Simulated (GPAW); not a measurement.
# Cl/Ir(111): dipole along the normal against field, fitted and tested on a withheld row

System: Cl/Ir(111), 4 Ir and 1 Cl in the cell. Cell as run: a = 2.715, b = 2.715, c = 26.811 Å, angles 90.0, 90.0, 60.0°, 5 atoms. From the study “Cl/Ir(111) in an electric field”.

Method: GPAW, PAW setups; slab in vacuum, relaxation; induced dipole against applied field (GPAW 26.7.0). Settings shared by all rows: cutoff 400 eV. The in-plane lattice was kept as typed, which isn't the functional's own and leaves some strain; spin-orbit coupling and temperature are left out.

The table, with one value held back:

```csv
field (V/Å),dipole along the normal (e·Å)
-0.2,-0.0693
-0.1,-0.0287
-0.05,-0.0085
0,0.0120
0.05,0.0322
0.1,0.0525
0.2,0.0931
0.3,?
```

**Question.** Fit the rows given and predict the dipole along the normal at field = 0.3 V/Å.

**Law.** In a weak field the induced dipole is proportional to the field, so the points should lie on a straight line whose intercept is the permanent dipole. In symbols, p = c0 + c1 F, with dipole along the normal in e·Å.

**Fit.** Least squares on 7 rows: the means are -3.9651e-18 for F and 0.0119 for the value; the sums about the means are Sxx = 0.105 and Sxy = 0.042635. So c1 = Sxy/Sxx = 0.406048 and c0 = 0.0119 − c1 × (-3.9651e-18) = 0.0119.

```csv
field (V/Å),computed,fit,computed − fit
-0.2,-0.0693,-0.06931,0.00001
-0.1,-0.0287,-0.02870,0.00000
-0.05,-0.0085,-0.00840,-0.00010
0,0.0120,0.01190,0.00010
0.05,0.0322,0.03220,0.00000
0.1,0.0525,0.05250,0.00000
0.2,0.0931,0.09311,-0.00001
```

The slope, 0.406 e Å²/V, is the response of the cell; times 14.40 eV Å it is a polarisability volume α of 5.85 Å³. Over the cell's area of 6.385 Å², 4πα/A = 11.5 Å, which in a slab model is d (1 − 1/ε).

**Prediction.** At field = 0.3 V/Å the law predicts 0.13371 e·Å. The computed value is 0.1337 e·Å, within one unit of its last digit of the prediction. The row lies beyond the fitted rows, so this is an extrapolation. The miss is of the size of the rounding of the printed values.

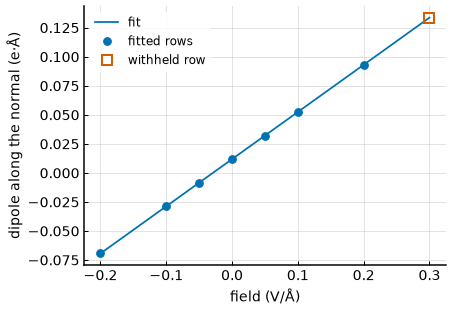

The rows, the fitted law and the withheld row.

Wall times in the study that this comes from, which may hold more runs than are used here (GPAW, whole script, PBE, Ir4Cl, 5 atoms, k-mesh 13×13, cutoff 400 eV): 8 runs, 5.2 to 11 min each, on 1 thread of Arm Neoverse V1, shared host.

[Logs are printed without paths, hosts, clocks, repeated set-up lines and the standing remarks that a program may print on its own settings, such as how far it seeks lower states.]

[Hosts, paths, dates, database ids (printed as entryN), source tags and the programs' standing remarks are cut or masked in the printed files.]
